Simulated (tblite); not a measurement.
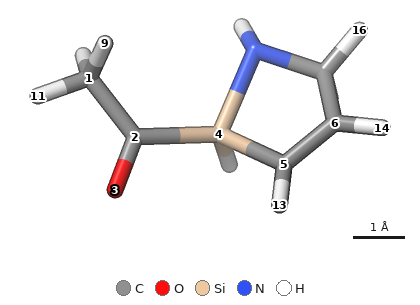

Figure 1. The input geometry (stick view, seen at a tilt; atoms are numbered from 1 in the order of the input).

# Geometry relaxation, with input and output: C5H9NOSi (part 1 of 2)

System: C5H9NOSi.
Method: GFN2-xTB geometry optimisation, gas phase (tblite 0.8.0).

It belongs to a series of runs on one base structure; here: ring closed by a new Si-C bond.

### Output
```
step      E/eV     max force
  0    -651.15043    3.594
  1    -651.48163    2.994
  2    -651.56919    1.482
  3    -651.63567    0.779
  4    -651.73327    0.742
  5    -651.80049    0.945
  6    -651.85366    0.703
  7    -651.88543    0.421
  8    -651.92234    0.421
  9    -651.95846    0.523
 10    -651.98521    0.542
 11    -652.00410    0.328
 12    -652.01862    0.296
 13    -652.03038    0.283
 14    -652.04182    0.381
 15    -652.05332    0.315
 16    -652.06379    0.248
 17    -652.07293    0.240
 18    -652.08204    0.275
 19    -652.09132    0.266
 20    -652.10093    0.242
 21    -652.10781    0.232
 22    -652.11393    0.162
 23    -652.11906    0.181
 24    -652.12428    0.182
 25    -652.13016    0.226
 26    -652.13796    0.220
 27    -652.14683    0.224
 28    -652.15468    0.188
 29    -652.15980    0.137
 30    -652.16296    0.166
 31    -652.16557    0.216
 32    -652.16883    0.202
 33    -652.17242    0.119
 34    -652.17466    0.090
 35    -652.17597    0.088
 36    -652.17744    0.097
 37    -652.17879    0.082
 38    -652.18042    0.101
 39    -652.18218    0.102
 40    -652.18429    0.113
 41    -652.18627    0.133
 42    -652.18908    0.176
 43    -652.19300    0.192
 44    -652.19835    0.251
 45    -652.20414    0.279
 46    -652.20926    0.228
 47    -652.21272    0.128
 48    -652.21494    0.107
 49    -652.21636    0.105
 50    -652.21730    0.139
 51    -652.21819    0.100
 52    -652.21946    0.090
 53    -652.22032    0.090
 54    -652.22112    0.062
 55    -652.22153    0.042
 56    -652.22185    0.041
 57    -652.22216    0.054
 58    -652.22244    0.041
 59    -652.22261    0.028
 60    -652.22273    0.029
 61    -652.22288    0.035
 62    -652.22313    0.051
 63    -652.22354    0.057
 64    -652.22403    0.054
 65    -652.22444    0.045
 66    -652.22472    0.044
 67    -652.22497    0.046
 68    -652.22530    0.044
 69    -652.22570    0.046
 70    -652.22614    0.051
 71    -652.22662    0.068
 72    -652.22729    0.078
 73    -652.22827    0.080
 74    -652.22948    0.084
 75    -652.23046    0.062
 76    -652.23107    0.057
 77    -652.23146    0.076
 78    -652.23201    0.064
 79    -652.23302    0.080
 80    -652.23428    0.094
 81    -652.23503    0.088
 82    -652.23569    0.058
 83    -652.23596    0.174
 84    -652.23652    0.061
 85    -652.23687    0.050
 86    -652.23729    0.041
 87    -652.23758    0.046
 88    -652.23791    0.040
 89    -652.23816    0.040
 90    -652.23835    0.030
 91    -652.23855    0.036
 92    -652.23879    0.047
 93    -652.23906    0.047
 94    -652.23937    0.045
 95    -652.23974    0.046
 96    -652.24018    0.048
 97    -652.24070    0.070
 98    -652.24126    0.090
 99    -652.24189    0.097
100    -652.24258    0.072
101    -652.24350    0.048
102    -652.24392    0.055
103    -652.24441    0.043
104    -652.24482    0.047
105    -652.24532    0.079
106    -652.24586    0.081
107    -652.24649    0.085
108    -652.24707    0.128
109    -652.24793    0.063
110    -652.24873    0.062
111    -652.24918    0.057
112    -652.24949    0.047
113    -652.24983    0.053
114    -652.25017    0.041
115    -652.25053    0.048
116    -652.25074    0.042
117    -652.25089    0.032
118    -652.25100    0.028
119    -652.25108    0.020
120    -652.25116    0.020
121    -652.25128    0.025
122    -652.25139    0.023
123    -652.25155    0.026
124    -652.25170    0.028
125    -652.25182    0.026
126    -652.25195    0.030
127    -652.25212    0.029
128    -652.25233    0.037
129    -652.25255    0.040
130    -652.25277    0.060
131    -652.25303    0.069
132    -652.25358    0.070
133    -652.25418    0.083
134    -652.25485    0.084
135    -652.25544    0.069
136    -652.25589    0.054
137    -652.25591    0.117
138    -652.25650    0.043
139    -652.25689    0.049
140    -652.25783    0.052
141    -652.25814    0.054
142    -652.25852    0.034
143    -652.25872    0.031
144    -652.25885    0.062
145    -652.25891    0.107
146    -652.25917    0.067
147    -652.25943    0.058
148    -652.25965    0.040
149    -652.25983    0.057
150    -652.26001    0.043
151    -652.26019    0.072
152    -652.26037    0.025
153    -652.26046    0.042
154    -652.26056    0.022
155    -652.26062    0.018
156    -652.26066    0.022
157    -652.26071    0.017
158    -652.26076    0.017
159    -652.26080    0.012
160    -652.26082    0.020
161    -652.26086    0.017
162    -652.26090    0.019
163    -652.26094    0.014
164    -652.26096    0.013
165    -652.26099    0.010
166    -652.26100    0.008
```

### Trajectory as extended XYZ (Å, eV, eV/Å), 13 of the 167 frames kept, from step=0 to step=166
```
17
Properties=species:S:1:pos:R:3:forces:R:3 step=0 energy=-651.15043
C    -2.6299    0.7684    0.3430   -1.6200  -0.2550  -0.2100
C    -1.8410   -0.3788   -0.2097   -3.2530  -1.4920   0.3320
O    -2.4131   -1.4691   -0.3514    0.9690   1.3360   0.0160
Si   -0.0881   -0.2644   -0.6403    1.9140   0.7890   1.3250
C     0.9628   -1.5911    0.1994   -0.9660   0.4420  -0.5650
C     2.0702   -0.9340    0.4955    0.8260  -1.9500   1.1460
C     2.0949    0.4676    0.1153    1.5040   2.0510  -1.1560
N     0.7902    1.0792    0.2383   -1.7510  -1.1600  -1.3430
H    -2.3625    0.9103    1.3923    0.2340   0.3750  -0.3850
H    -2.5727    1.6628   -0.2932    0.4390  -0.2340   0.5770
H    -3.7215    0.4689    0.3417    0.9820   0.2040   0.0570
H     0.2209   -0.1721   -2.0407   -0.0890  -0.0590  -0.7830
H     0.6924   -2.6209    0.3700    0.3570   0.1300   0.1030
H     2.9148   -1.4492    1.0050   -0.4400   0.7720  -0.4190
H     2.3032    0.5050   -0.9904    0.7750  -0.1040   0.5750
H     2.8809    1.0713    0.6148   -0.3540  -0.2990  -0.0170
H     0.6915    1.9580   -0.3005    0.4710  -0.5470   0.7480
17
Properties=species:S:1:pos:R:3:forces:R:3 step=14 energy=-652.04182
C    -2.7347    0.7530    0.3553   -0.0810   0.0270   0.0260
C    -2.0038   -0.4306   -0.2014    0.0970   0.0770  -0.0470
O    -2.5513   -1.4852   -0.4203   -0.0270  -0.0580  -0.0380
Si   -0.1488   -0.2818   -0.6633    0.3380  -0.1680  -0.0520
C     0.9827   -1.5426    0.1707   -0.0170   0.0510   0.0550
C     2.1274   -0.9413    0.4747   -0.0250  -0.0380  -0.0140
C     2.2140    0.5022    0.0772    0.0210   0.0570   0.0120
N     0.8461    0.9743   -0.0282   -0.0280  -0.0380   0.0290
H    -2.3578    0.9400    1.3558    0.1330   0.1460   0.0290
H    -2.5476    1.6146   -0.2769    0.1120   0.1080   0.0610
H    -3.8050    0.5845    0.4193   -0.1230  -0.1380  -0.0290
H    -0.0542   -0.3351   -2.1487   -0.1660  -0.1070   0.1560
H     0.7781   -2.5732    0.4144    0.0340   0.0620  -0.0940
H     2.9768   -1.3940    0.9738   -0.1160   0.0240  -0.1270
H     2.7296    0.5497   -0.9001   -0.0180   0.0800   0.1210
H     2.7950    1.1055    0.7825   -0.1190  -0.0620   0.0540
H     0.7464    1.9722   -0.0958   -0.0150  -0.0230  -0.1420
17
Properties=species:S:1:pos:R:3:forces:R:3 step=28 energy=-652.15468
C    -2.7077    0.8060    0.4020    0.0580  -0.1170  -0.0600
C    -1.9910   -0.3844   -0.1871   -0.0240   0.1290   0.0050
O    -2.5764   -1.4031   -0.4781   -0.1100  -0.0110   0.0570
Si   -0.1426   -0.3584   -0.6912   -0.1110  -0.0970   0.0510
C     1.0261   -1.5732    0.1304   -0.0310   0.0530   0.0610
C     2.1468   -0.9365    0.4425    0.0530  -0.0780  -0.0210
C     2.1816    0.5299    0.1687    0.0200   0.0790   0.0120
N     0.8224    0.9409   -0.1057   -0.0340   0.0440  -0.1800
H    -2.3003    1.0279    1.3890    0.0120   0.0020  -0.1410
H    -2.5361    1.6623   -0.2520    0.0060  -0.0530   0.1330
H    -3.7779    0.6057    0.4789    0.1050   0.0360   0.0250
H    -0.2381   -0.6095   -2.1454    0.0910   0.0480   0.0090
H     0.8743   -2.6216    0.3144    0.0440  -0.0310  -0.0820
H     3.0369   -1.3857    0.8543    0.0000  -0.0600   0.0920
H     2.8597    0.7217   -0.6785   -0.0610   0.0250  -0.0050
H     2.5754    1.0850    1.0270    0.0050  -0.0030   0.0600
H     0.7398    1.9051   -0.3803   -0.0220   0.0330  -0.0140
17
Properties=species:S:1:pos:R:3:forces:R:3 step=42 energy=-652.18908
C    -2.6403    0.8243    0.4180    0.0010   0.0120   0.0250
C    -2.0131   -0.3926   -0.2003   -0.0540  -0.0480   0.0080
O    -2.6766   -1.3760   -0.4431    0.0570  -0.0600  -0.0510
Si   -0.1652   -0.4233   -0.7211   -0.0130   0.0520  -0.0480
C     1.0436   -1.5949    0.0918    0.0650  -0.0150   0.0760
C     2.1344   -0.9278    0.4423    0.0230   0.0940   0.0790
C     2.1259    0.5480    0.2090   -0.0110   0.0700   0.0240
N     0.7872    0.9136   -0.2057    0.0430   0.0280  -0.0230
H    -2.1609    1.0183    1.3740    0.0230   0.0510   0.0090
H    -2.4858    1.6857   -0.2267    0.0770   0.0080  -0.0010
H    -3.7075    0.6619    0.5591    0.0040   0.0260   0.0560
H    -0.2135   -0.6698   -2.1676   -0.0370  -0.0310  -0.1690
H     0.9593   -2.6567    0.2241   -0.0590  -0.0920  -0.0130
H     3.0179   -1.3628    0.8860    0.0030  -0.0060   0.0100
H     2.8881    0.8035   -0.5439   -0.1000  -0.0170  -0.0540
H     2.3943    1.0971    1.1211    0.0010  -0.0510   0.0490
H     0.7051    1.8634   -0.5280   -0.0240  -0.0200   0.0240
17
Properties=species:S:1:pos:R:3:forces:R:3 step=55 energy=-652.22153
C    -2.4738    0.8214    0.4500   -0.0100  -0.0140   0.0020
C    -1.9947   -0.4335   -0.2301    0.0000   0.0010  -0.0120
O    -2.7278   -1.3746   -0.4339   -0.0150   0.0100  -0.0120
Si   -0.1740   -0.4888   -0.8441    0.0230   0.0040   0.0080
C     1.0399   -1.6099    0.0414    0.0150  -0.0110  -0.0370
C     2.0632   -0.8943    0.4902   -0.0190  -0.0290   0.0220
C     2.0101    0.5797    0.2547    0.0090  -0.0140   0.0040
N     0.7016    0.8818   -0.2798   -0.0100   0.0270  -0.0040
H    -1.8813    0.9873    1.3469    0.0160   0.0000  -0.0220
H    -2.3088    1.6613   -0.2219    0.0020   0.0000   0.0260
H    -3.5284    0.7527    0.7073   -0.0080  -0.0080   0.0130
H    -0.2346   -0.7179   -2.2986    0.0170  -0.0260   0.0160
H     0.9909   -2.6793    0.1487   -0.0250  -0.0020   0.0220
H     2.9197   -1.2933    1.0136    0.0150   0.0000  -0.0070
H     2.8146    0.8697   -0.4366    0.0060   0.0000  -0.0140
H     2.1762    1.1249    1.1933   -0.0150   0.0200  -0.0050
H     0.6000    1.8248   -0.6120   -0.0010   0.0420   0.0010
17
Properties=species:S:1:pos:R:3:forces:R:3 step=69 energy=-652.22570
C    -2.4542    0.8117    0.4650    0.0070  -0.0010   0.0010
C    -1.9985   -0.4222   -0.2656    0.0030  -0.0220   0.0100
O    -2.7428   -1.3483   -0.4952   -0.0020   0.0250  -0.0340
Si   -0.1717   -0.4863   -0.8605   -0.0180  -0.0230  -0.0110
C     1.0226   -1.6032    0.0554    0.0270  -0.0010  -0.0220
C     2.0476   -0.8892    0.5015   -0.0070   0.0380   0.0050
C     1.9998    0.5838    0.2513   -0.0180   0.0380  -0.0150
N     0.6957    0.8887   -0.2958    0.0040  -0.0450  -0.0110
H    -1.8190    0.9558    1.3355   -0.0060   0.0050   0.0160
H    -2.3167    1.6694   -0.1900   -0.0110   0.0060   0.0030
H    -3.4971    0.7357    0.7647    0.0020  -0.0080   0.0090
H    -0.1984   -0.7776   -2.3053   -0.0010   0.0240   0.0160
H     0.9629   -2.6709    0.1690   -0.0020  -0.0150   0.0290
H     2.9095   -1.2822    1.0207   -0.0130  -0.0160   0.0170
H     2.8125    0.8633   -0.4353   -0.0060   0.0030  -0.0190
H     2.1536    1.1452    1.1818    0.0240  -0.0140   0.0230
H     0.5873    1.8382   -0.6082    0.0170   0.0050  -0.0150
17
Properties=species:S:1:pos:R:3:forces:R:3 step=83 energy=-652.23596
C    -2.4224    0.7594    0.5380   -0.0160  -0.0080  -0.0270
C    -2.0138   -0.3699   -0.3710   -0.0880  -0.0750  -0.0320
O    -2.8152   -1.1649   -0.8128    0.1110   0.1140   0.0700
Si   -0.1649   -0.5056   -0.8775    0.0040   0.0270   0.0080
C     0.9951   -1.5876    0.1249    0.0070  -0.0050   0.0110
C     2.0281   -0.8654    0.5400    0.0040   0.0100  -0.0050
C     2.0026    0.5946    0.2152   -0.0160  -0.0460   0.0200
N     0.7002    0.8817   -0.3408   -0.0170   0.0710  -0.0160
H    -1.7008    0.8726    1.3441   -0.0420  -0.0220  -0.0360
H    -2.4114    1.6739   -0.0558    0.0280  -0.0220   0.0320
H    -3.4265    0.6079    0.9305    0.0280  -0.0110   0.0080
H    -0.1371   -0.8497   -2.3088   -0.0110  -0.0010   0.0000
H     0.9067   -2.6443    0.3123    0.0360   0.0210  -0.0050
H     2.8759   -1.2413    1.0957   -0.0370  -0.0110  -0.0060
H     2.8117    0.8398   -0.4882    0.0130  -0.0410  -0.0020
H     2.1718    1.1878    1.1236   -0.0180   0.0250  -0.0090
H     0.5931    1.8232   -0.6803    0.0120  -0.0270  -0.0110
```

Time and hardware: the GFN2-xTB geometry optimisation behind this (17 atoms in its input) took 2.1 s on one thread of Arm Neoverse N1, with a peak memory of 0.18 GiB. The host was shared with other jobs, which can slow a run.
